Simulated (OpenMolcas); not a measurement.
# A workflow on PH2 (SMILES [PH2])

Wanted: the energy (UHF/3-21G), then the energy (CASSCF(3,3)/3-21G), then the energy (CASPT2(3,3)/3-21G), then a single-point energy (SC-NEVPT2(3,3)/3-21G), then a single-point energy (MRCI(3,3)/3-21G) of PH2. 

The results are computed with OpenMolcas 26.06.

3 further runs of the same task are left out: 3 set aside as unsound or not needed.

**1. The molecule**

PH2: 3 atoms, total charge 0, spin state doublet. As SMILES, `[PH2]`. The P1–H2 distance was set to 3.560 Å, away from the relaxed value. At this shape a bond of the SMILES string is far longer than usual.

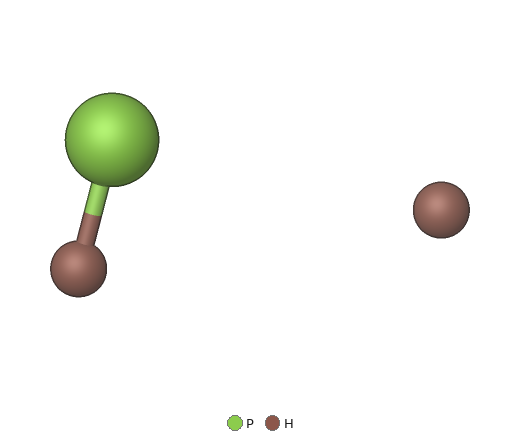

The structure, seen from a chosen angle (phosphorus green, hydrogen brown).

**2. A single-point energy at UHF/3-21G (run 1)**

geom.xyz

```xyz
3

P      1.142359    -2.350641     0.380399
H      0.114640     1.051490     0.176750
H     -0.023741    -2.783391    -0.312781
```

step1.input

```
&gateway
baslib=$CurrDir
coord=geom.xyz
basis=3-21G
group=NoSym
&seward
&scf
uhf
spin=2
scramble=0.25
prorbitals=1 1
```

The basis set 3-21G is read from a file made from the Basis Set Exchange's data (not shown).

Run with:

```sh
$ export MOLCAS_MEM=1860
$ pymolcas step1.input > step1.log
```

Log:

```text
--- Start Module: gateway ---
[...]
--- Stop Module: gateway /rc=_RC_ALL_IS_WELL_ ---
--- Start Module: seward ---
[...]
      Basis functions           17
--- Stop Module: seward /rc=_RC_ALL_IS_WELL_ ---
--- Start Module: scf ---
[...]
       Convergence after  16 Iterations
[...]
::    Total SCF energy                               -340.0495475924
[...]
      Total spin, S                                     0.9148947657
[...]
      Total electronic charge=   17.000000
      Total            charge=   -0.000000
[...]
      Dipole Moment (debye):
      Origin of the operator (angstrom)=    1.0753   -2.2599    0.3530
                   X= -7.0780E-01               Y= -2.5242E-01               Z= -4.1964E-01           Total=  8.6069E-01
      Quadrupole Moment (debye*angstrom):
[...]
--- Stop Module: scf /rc=_RC_ALL_IS_WELL_ ---
[...]
```

Run time: 1.8 s. Hardware: 1 thread of Arm Neoverse V1, shared host; peak memory 0.37 GiB.

**3. A single-point energy at CASSCF(3,3)/3-21G (run 2)**

geom.xyz is that of step 2.

step2.input

```
&GATEWAY
  BasLib = $CurrDir
  Coord = geom.xyz
  Basis = 3-21G
  Group = NoSym

&SEWARD

&RASSCF
  FileOrb = $CurrDir/step1.UnaOrb
  Spin = 2
  Nactel = 3 0 0
  Inactive = 7
  Ras2 = 3
  OrbListing = Nothing
  OrbAppear = Compact
```

The basis set 3-21G is read from a file made from the Basis Set Exchange's data (not shown).

Run with:

```sh
$ export MOLCAS_MEM=1860
$ pymolcas step2.input > step2.log
```

Log:

```text
--- Start Module: gateway ---
[...]
--- Stop Module: gateway /rc=_RC_ALL_IS_WELL_ ---
--- Start Module: seward ---
[...]
      Basis functions           17
--- Stop Module: seward /rc=_RC_ALL_IS_WELL_ ---
--- Start Module: rasscf ---
[...]
      Number of active orbitals                  3
[...]
      Spin quantum number                      0.5
[...]
      Active orbitals                            3
[...]
      Number of CSFs                             8
[...]
      Number of root(s) required                 1
[...]
      Convergence after  7 iterations
[...]
      printout of CI-coefficients larger than  0.05 for root  1
      energy=    -340.047403
      conf/sym  111     Coeff  Weight
             1  2u0  -0.67736 0.45882
             4  udu  -0.41318 0.17072
             6  uud  -0.23855 0.05691
             8  0u2  -0.55996 0.31356
      Natural orbitals and occupation numbers for root  1
      sym 1:   1.145266   1.000000   0.854734
      ************************************************************************************************************************
      *                                                    Final results                                                     *
[...]
::    RASSCF root number  1 Total energy:   -340.04740281
[...]
      Total electronic charge=   17.000000
      Total            charge=   -0.000000
[...]
      Dipole Moment (debye):
      Origin of the operator (angstrom)=    1.0753   -2.2599    0.3530
                   X= -6.6626E-01               Y= -2.4832E-01               Z= -3.9617E-01           Total=  8.1395E-01
      Quadrupole Moment (debye*angstrom):
[...]
--- Stop Module: rasscf /rc=_RC_ALL_IS_WELL_ ---
[...]
```

Wall time 1.7 s (1 thread of Arm Neoverse V1, shared host); peak memory 0.37 GiB.

**4. The energy at CASPT2(3,3)/3-21G (run 3)**

geom.xyz is that of step 3.

step3.input

```
* H2P CASPT2

&GATEWAY
 BasLib = $CurrDir
 Coord = geom.xyz
 Basis = 3-21G
 Group = NoSym

&SEWARD

&RASSCF
 FileOrb = $CurrDir/step2.RasOrb
 Spin = 2
 Nactel = 3 0 0
 Inactive = 7
 Ras2 = 3
 OrbListing = Nothing
 OrbAppear = Compact

&CASPT2
 Imaginary = 0.1
 Frozen = 5
```

The basis set 3-21G is read from a file made from the Basis Set Exchange's data (not shown).

Run with:

```sh
$ export MOLCAS_MEM=1860
$ pymolcas step3.input > step3.log
```

Log:

```text
--- Start Module: gateway ---
[...]
--- Stop Module: gateway /rc=_RC_ALL_IS_WELL_ ---
[...]
      Basis functions           17
[...]
--- Start Module: rasscf ---
[...]
      Number of active orbitals                  3
[...]
      Spin quantum number                      0.5
[...]
      Active orbitals                            3
[...]
      Number of CSFs                             8
[...]
      Number of root(s) required                 1
[...]
      Convergence after  4 iterations
[...]
      printout of CI-coefficients larger than  0.05 for root  1
      energy=    -340.047403
      conf/sym  111     Coeff  Weight
             1  2u0  -0.67736 0.45882
             4  udu  -0.41318 0.17072
             6  uud  -0.23855 0.05691
             8  0u2  -0.55996 0.31356
      Natural orbitals and occupation numbers for root  1
      sym 1:   1.145265   1.000000   0.854735
      ************************************************************************************************************************
      *                                                    Final results                                                     *
[...]
::    RASSCF root number  1 Total energy:   -340.04740281
[...]
      Total electronic charge=   17.000000
      Total            charge=   -0.000000
[...]
      Dipole Moment (debye):
      Origin of the operator (angstrom)=    1.0753   -2.2599    0.3530
                   X= -6.6629E-01               Y= -2.4833E-01               Z= -3.9619E-01           Total=  8.1399E-01
      Quadrupole Moment (debye*angstrom):
[...]
--- Stop Module: rasscf /rc=_RC_ALL_IS_WELL_ ---
--- Start Module: caspt2 ---
[...]
      E2 (Variational):          -0.0336670869
      Total energy:            -340.0810698936
[...]
      Reference weight:           0.98297
[...]
::    CASPT2 Root  1     Total energy:   -340.08106989
[...]
```

Run time: 1.8 s. Hardware: 1 thread of Arm Neoverse V1, shared host; peak memory 0.37 GiB.

**5. A single-point energy at SC-NEVPT2(3,3)/3-21G (run 4)**

geom.xyz is that of step 4.

step4.input

```
&GATEWAY
BasLib=$CurrDir
Coord=geom.xyz
Basis=3-21G
Group=NoSym
&SEWARD
&RASSCF
FileOrb=$CurrDir/step2.RasOrb
Spin=2
Nactel=3 0 0
Inactive=7
Ras2=3
OrbListing=Nothing
OrbAppear=Compact
&CASPT2
SC-NEVPT2
Frozen=5
```

The basis set 3-21G is read from a file made from the Basis Set Exchange's data (not shown).

Run with:

```sh
$ export MOLCAS_MEM=1860
$ pymolcas step4.input > step4.log
```

Log:

```text
--- Start Module: gateway ---
[...]
--- Stop Module: gateway /rc=_RC_ALL_IS_WELL_ ---
[...]
      Basis functions           17
[...]
--- Start Module: rasscf ---
[...]
      Number of active orbitals                  3
[...]
      Spin quantum number                      0.5
[...]
      Active orbitals                            3
[...]
      Number of CSFs                             8
[...]
      Number of root(s) required                 1
[...]
      Convergence after  4 iterations
[...]
      printout of CI-coefficients larger than  0.05 for root  1
      energy=    -340.047403
      conf/sym  111     Coeff  Weight
             1  2u0  -0.67736 0.45882
             4  udu  -0.41318 0.17072
             6  uud  -0.23855 0.05691
             8  0u2  -0.55996 0.31356
      Natural orbitals and occupation numbers for root  1
      sym 1:   1.145265   1.000000   0.854735
      ************************************************************************************************************************
      *                                                    Final results                                                     *
[...]
::    RASSCF root number  1 Total energy:   -340.04740281
[...]
      Total electronic charge=   17.000000
      Total            charge=   -0.000000
[...]
      Dipole Moment (debye):
      Origin of the operator (angstrom)=    1.0753   -2.2599    0.3530
                   X= -6.6629E-01               Y= -2.4833E-01               Z= -3.9619E-01           Total=  8.1399E-01
      Quadrupole Moment (debye*angstrom):
[...]
--- Stop Module: rasscf /rc=_RC_ALL_IS_WELL_ ---
[...]
      E2 (Variational):          -0.0335039522
[...]
      E2 (Variational):          -0.0334958887
      Total energy:            -340.0808986954
[...]
      Reference weight:           0.98272
[...]
::    SC-NEVPT2 Root  1     Total energy:   -340.08089870
[...]
```

Wall time 1.8 s (1 thread of Arm Neoverse V1, shared host); peak memory 0.37 GiB.

**6. A single-point energy at MRCI(3,3)/3-21G (run 5)**

geom.xyz is that of step 5.

step5.inp

```
* H2P MRCI

&GATEWAY
 BasLib=$CurrDir
 Coord=geom.xyz
 Basis=3-21G
 Group=NoSym

&SEWARD

&RASSCF
 FileOrb=$CurrDir/step2.RasOrb
 Spin=2
 Nactel=3 0 0
 Inactive=7
 Ras2=3
 OrbListing=Nothing
 OrbAppear=Compact

&MOTRA
 LumOrb
 Frozen=5

&GUGA
 Electrons=7
 Spin=2
 Inactive=2
 Active=3
 CIAll=1

&MRCI
 SDCI
```

The basis set 3-21G is read from a file made from the Basis Set Exchange's data (not shown).

Run with:

```sh
$ export MOLCAS_MEM=1860
$ pymolcas step5.inp > step5.log
```

Log:

```text
--- Start Module: gateway ---
[...]
      Basis functions           17
[...]
      Number of active orbitals                  3
[...]
      Spin quantum number                      0.5
[...]
      Active orbitals                            3
[...]
      Number of CSFs                             8
[...]
      Number of root(s) required                 1
[...]
      Convergence after  4 iterations
[...]
      printout of CI-coefficients larger than  0.05 for root  1
      energy=    -340.047403
      conf/sym  111     Coeff  Weight
             1  2u0  -0.67736 0.45882
             4  udu  -0.41318 0.17072
             6  uud  -0.23855 0.05691
             8  0u2  -0.55996 0.31356
      Natural orbitals and occupation numbers for root  1
      sym 1:   1.145265   1.000000   0.854735
      ************************************************************************************************************************
      *                                                    Final results                                                     *
[...]
::    RASSCF root number  1 Total energy:   -340.04740281
[...]
      Dipole Moment (debye):
      Origin of the operator (angstrom)=    1.0753   -2.2599    0.3530
                   X= -6.6629E-01               Y= -2.4833E-01               Z= -3.9619E-01           Total=  8.1399E-01
      Quadrupole Moment (debye*angstrom):
[...]
--- Start Module: guga ---
[...]
       (But an ACPF correction will be computed)
       USE THE DEFAULT ACPF G-VALUE GFAC=  0.28571428571428570
[...]
                      CI ENERGY:  -340.09207338
[...]
                ACPF CORRECTION:    -0.00105017
[...]
      Total electronic charge=   17.000000
      Total            charge=   -0.000000
[...]
     ACPF CORRECTION:     -0.00105017
[...]
  CI State   1     Total energy:   -340.09207338     QDav:     -0.00148419     QACPF:     -0.00105017
[...]
```

It took 1.8 s on 1 thread of Arm Neoverse V1, shared host; peak memory 0.37 GiB.

**7. Outcome**

| quantity | value |
| --- | --- |
| run 1, UHF/3-21G: total energy | -340.04955 Eh |
| run 1, UHF/3-21G: dipole moment | 0.86 D |
| run 1, UHF/3-21G: HOMO energy (highest over α and β) | -10.52 eV |
| run 1, UHF/3-21G: LUMO energy (lowest over α and β) | 1.35 eV |
| run 1, UHF/3-21G: ⟨S²⟩ | 1.752 |
| run 2, CASSCF(3,3)/3-21G: total energy | -340.04740 Eh |
| run 2, CASSCF(3,3)/3-21G: dipole moment (CASSCF density) | 0.81 D |
| run 3, CASPT2(3,3)/3-21G: total energy | -340.08107 Eh |
| run 3, CASPT2(3,3)/3-21G: dipole moment (CASSCF density) | 0.81 D |
| run 4, SC-NEVPT2(3,3)/3-21G: total energy | -340.08090 Eh |
| run 4, SC-NEVPT2(3,3)/3-21G: dipole moment (CASSCF density) | 0.81 D |
| run 5, MRCI(3,3)/3-21G: total energy | -340.09207 Eh |
| run 5, MRCI(3,3)/3-21G: dipole moment (CASSCF density) | 0.81 D |

⟨S²⟩ (run 1, UHF/3-21G) is 1.75 where a pure doublet has 0.75: the reference is spin-contaminated. Mulliken charges (run 1, UHF/3-21G) run from -0.11 on H3 to +0.11 on P1. Mulliken charges (run 3, CASPT2(3,3)/3-21G) of the CASSCF density run from -0.11 on H3 to +0.10 on P1.
